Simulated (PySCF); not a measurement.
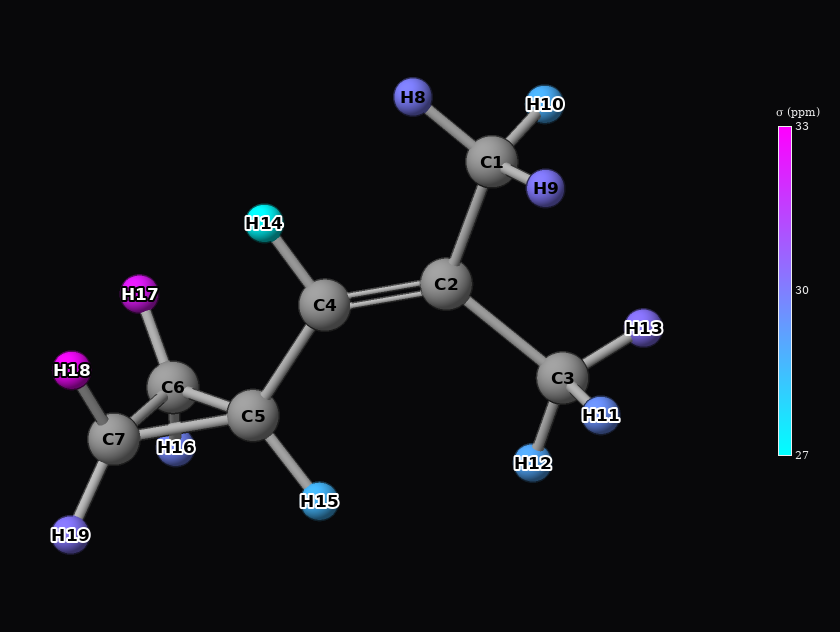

Atoms are coloured by their isotropic NMR shieldings (H only, the others grey). Geometry: a frame of a GFN2-xTB molecular-dynamics simulation, not a minimum. Method: GIAO PBE0/pcSseg-1 NMR shielding, non-relativistic, gas phase (PySCF 2.14.0).

Give the isotropic NMR shieldings of the H atoms atom by atom.

```json
{"atom": "H8", "σ (ppm)": "29.98"}
{"atom": "H9", "σ (ppm)": "30.10"}
{"atom": "H10", "σ (ppm)": "28.80"}
{"atom": "H11", "σ (ppm)": "29.54"}
{"atom": "H12", "σ (ppm)": "28.97"}
{"atom": "H13", "σ (ppm)": "30.25"}
{"atom": "H14", "σ (ppm)": "27.07"}
{"atom": "H15", "σ (ppm)": "28.65"}
{"atom": "H16", "σ (ppm)": "29.78"}
{"atom": "H17", "σ (ppm)": "32.35"}
{"atom": "H18", "σ (ppm)": "32.80"}
{"atom": "H19", "σ (ppm)": "30.17"}
```

Run time: the PBE0/pcSseg-1 NMR shielding run behind this (19 atoms in its input) took 63 s of wall time on one thread (processor not recorded).
